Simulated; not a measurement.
CH6OSi: several calculations on one system

## 1. Relaxation

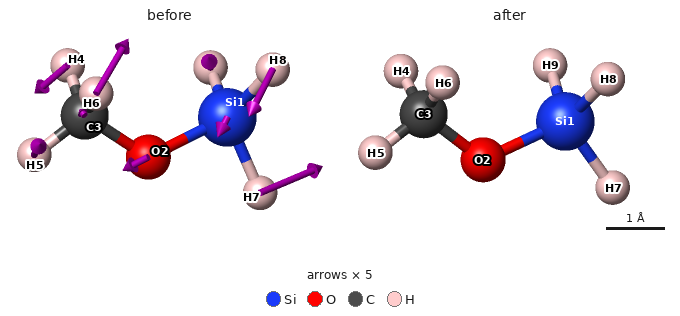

The structure of CH6OSi before (left) and after (right) a relaxation, at one scale. The purple arrows give the displacements, magnified 5 times.

A ball-and-stick model, seen at a tilt.

The run was meant to prepare an end point of a later path (reaction) calculation, from a guessed geometry; whether the relaxed structure still is that end point isn't judged here.

Method: RKS PBE-D4/def2-SVP.

Input file:
```yaml
crystal:
  periodic: [false, false, false]
  atoms:
    - { symbol: Si, position_ang: [0.321655, 0.014222, -0.097587] }
    - { symbol: O, position_ang: [0.705276, -0.178394, 1.518111] }
    - { symbol: C, position_ang: [-0.236266, -0.374736, 2.561418] }
    - { symbol: H, position_ang: [-1.051833, -1.092261, 2.290567] }
    - { symbol: H, position_ang: [0.29205, -0.789772, 3.448173] }
    - { symbol: H, position_ang: [-0.7158, 0.582938, 2.875267] }
    - { symbol: H, position_ang: [1.731543, 0.120272, -0.461937] }
    - { symbol: H, position_ang: [-0.502495, 1.24686, -0.380278] }
    - { symbol: H, position_ang: [-0.414229, -1.173128, -0.675034] }
basis:
  gaussian: { orbitals: def2-SVP }
hamiltonian:
  xc: pbe
  dispersion: d4
relax:
  f_tol: 0.03
  max_steps: 50
```

Launched with:
```bash
dft run input.yaml --threads 1 --pin off --max-ram 2048MiB --backend cpu --events-out ev --progress --plain --runs-dir out
```

> What changed between the two?

The largest move after the best rigid fit is that of H7, 0.29 Å. Largest moves by element: H 0.29 Å, O 0.11 Å, Si 0.08 Å, C 0.03 Å. Near-neighbour distances that change, for instance: Si1–H7 1.460 → 1.498 Å, Si1–O2 1.672 → 1.680 Å, O2–C3 1.419 → 1.414 Å. Among the angles between lasting bonds that change: O2–Si1–H7 91.6° → 106.1°, H7–Si1–H9 115.6° → 110.2°, H7–Si1–H8 114.9° → 110.2°. Over 6 geometry steps the energy falls by 17.0 kJ/mol. Largest force component: 1 eV/Å at the start, 0.028 eV/Å at the end. Cost: 15 s on 1 thread of Arm Neoverse V1, with other jobs on the host, peak memory 0.13 GiB.

## 2. Relaxation

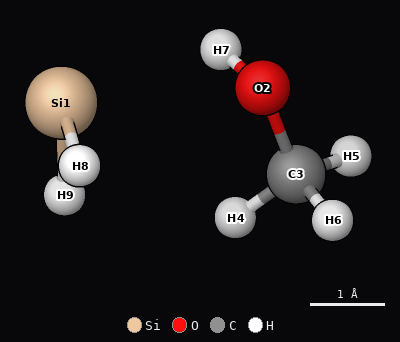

Starting structure of CH6OSi. The picture is a ball-and-stick view, seen at a tilt.

The run was meant to prepare an end point of a later path (reaction) calculation, from a guessed geometry; whether the relaxed structure still is that end point isn't judged here.

These are results of an electronic-structure code, RKS PBE-D4/def2-SVP, not measurements.

The input:
```yaml
crystal:
  periodic: [false, false, false]
  atoms:
    - { symbol: Si, position_ang: [-0.002492, 0.112889, -1.077322] }
    - { symbol: O, position_ang: [0.980588, 0.27028, 1.59612] }
    - { symbol: C, position_ang: [0.10703, -0.379093, 2.518752] }
    - { symbol: H, position_ang: [-0.551799, -1.133583, 2.033571] }
    - { symbol: H, position_ang: [0.679642, -0.862821, 3.34119] }
    - { symbol: H, position_ang: [-0.53621, 0.406274, 2.960914] }
    - { symbol: H, position_ang: [1.475289, -0.417634, 1.080151] }
    - { symbol: H, position_ang: [-1.02694, 1.258964, -0.92575] }
    - { symbol: H, position_ang: [-0.995208, -0.899276, -0.448925] }
basis:
  gaussian: { orbitals: def2-SVP }
hamiltonian:
  xc: pbe
  dispersion: d4
relax:
  f_tol: 0.03
  max_steps: 50
output:
  orbitals: {}
```

Command:
```bash
dft run input.yaml --threads 1 --pin off --max-ram 2048MiB --backend cpu --events-out ev --progress --plain --runs-dir out
```

> Where does the relaxation end?

H8 moves most after the best rigid fit: 0.84 Å. By element the largest moves are H 0.84 Å, O 0.52 Å, Si 0.40 Å, C 0.24 Å. Among the contacts that change: Si1–O2 2.853 → 2.039 Å, O2–C3 1.427 → 1.443 Å, O2–H7 0.992 → 0.977 Å, Si1–H9 1.551 → 1.557 Å. Over 9 accepted moves (10 points after the start) the energy falls by 14.2 kcal/mol. The largest force component goes from 1.1 to 0.016 eV/Å. The line search rejected the trial step at point 5 of the run, counted from 0.

Final geometry:

```xyz
9

Si    0.0617    0.2189   -0.6983
O     0.8554   -0.0037    1.1667
C     0.0234   -0.3509    2.2928
H    -0.4493   -1.3442    2.1494
H     0.6243   -0.3266    3.2251
H    -0.7657    0.4210    2.3327
H     1.6134   -0.6163    1.0970
H    -0.8885    1.2849   -0.1011
H    -0.9448   -0.9270   -0.3856
```

The end point in the same view:

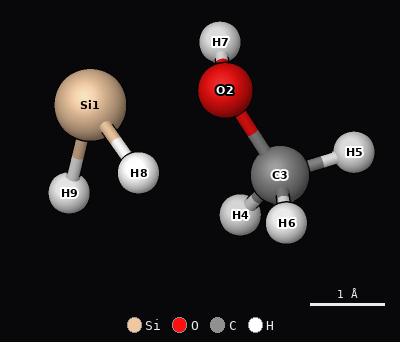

Limits of the set-up: the start holds two separate molecules, 2.5 Å apart at their closest, whose relative position is a soft coordinate.

## 3. Path

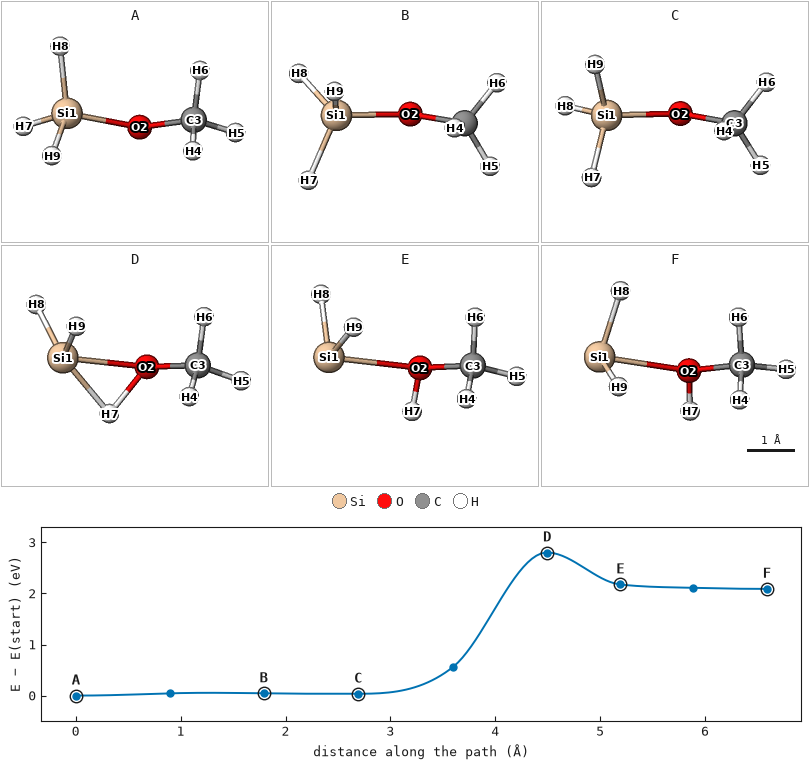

NEB run on CH6OSi. Images are numbered from 0 (start) to 8 (end). Frames A to F are images 0, 2, 3, 5, 6, 8. A ball-and-stick model, seen at a tilt.

All numbers below come from an electronic-structure code, RKS PBE-D4/def2-SVP. Set-up: 7 movable images; climbing image; force threshold 0.05 eV/Å; iteration limit 60; starting path through a guess of the saddle point.

### What happens along the path, and what is the barrier?

The energy climbs by 2.80 eV to image 5 and then falls by 0.71 eV, so the end point sits at +2.09 eV. A hydrogen atom shifts from one atom to another. Breaking: Si1–H7 (1.50 → 1.65 at the top → 2.52 Å). Forming: O2–H7 (2.54 → 1.29 at the top → 0.98 Å). The band converged in 16 iterations. The largest component of the band force went from 5.4 to 0.049 eV/Å. The climbing image converged on the top of the path. Its vibrational analysis gives one imaginary mode (1267i cm⁻¹), as a transition state must have.
